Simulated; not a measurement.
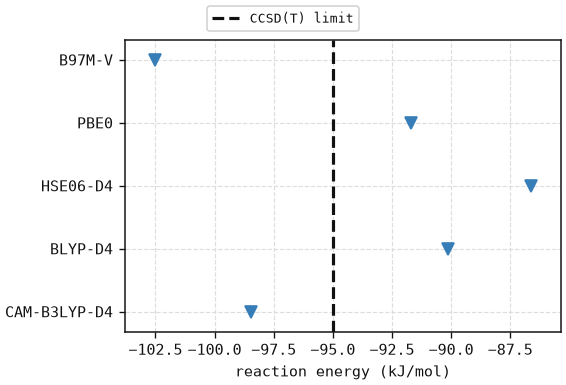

Electronic reaction energy of CH₈InNSi₂ ([InH2][CH2]N1[SiH2][SiH2]1) + BH₂OF (OBF) → InBH₃OF (FB[O][InH2]) + CH₇NSi₂ (CN1[SiH2][SiH2]1) (SMILES in brackets) at several levels (functionals in def2-TZVPP unless a basis is named), isolated molecules at PBE0-D4 triple-zeta geometries, minima by their frequencies, no zero-point or thermal terms. The line is frozen-core CCSD(T) at the basis limit (MP2 extrapolated from triple and quadruple zeta, plus CCSD(T) less MP2 in a smaller set). No dispersion term is added to PBE0. Core potentials past Kr.

Q: What range do the values span, the line included?

A: From −102.5 kJ/mol (B97M-V) to −86.6 kJ/mol (HSE06-D4).

Q: Give the values.

A:
```tsv
level	kJ/mol	less CCSD(T) limit
B97M-V	−102.5	−7.5
PBE0	−91.7	3.3
HSE06-D4	−86.6	8.4
BLYP-D4	−90.1	4.9
CAM-B3LYP-D4	−98.5	−3.5
CCSD(T) limit	−95.0	0.0
```

Caveats: outer-core shells are correlated without core-valence functions, which makes the correlated values less sure; spin-orbit coupling is left out, and with In it can shift these values; one conformer of each flexible molecule.
